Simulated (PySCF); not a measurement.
```xyz
11
charge -1, multiplicity 1
O    -2.3273    0.6925    0.9101
S    -1.8536   -0.2828   -0.0637
O    -2.0889   -1.6668    0.3062
O    -2.1656    0.0511   -1.4472
C    -0.0385   -0.0572    0.0006
C     0.4584    1.1487    0.3330
Se    2.3339    1.1418    0.2768
C     2.0624   -0.6749   -0.2268
N     0.8438   -1.0295   -0.3021
H    -0.1094    2.0148    0.6088
H     2.8904   -1.3351   -0.4219
```

Geometry: an image of a reaction path computed with GFN2-xTB, not a minimum.

What structure does this define?

Formula C3H2NO3SSe(-). Its SMILES string is `O=S(=O)([O-])c1c[se]cn1`. Independent rings (smallest set): 1 of 5 members, 1 of them aromatic. Coordination: 1 S tetrahedral; 3 C trigonal planar; 1 Se bent; 1 N bent.

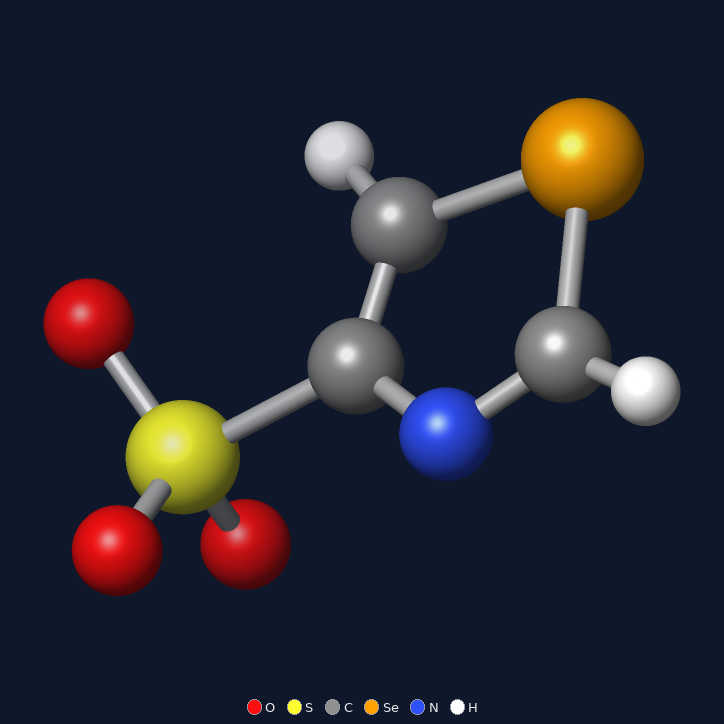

Time and hardware: the PBE0/pcSseg-1 NMR shielding run behind this (11 atoms in its input) took 29 s on one thread of Intel Xeon Platinum 8488C, with a peak memory of 0.96 GiB. The host was shared, so the time is rough.
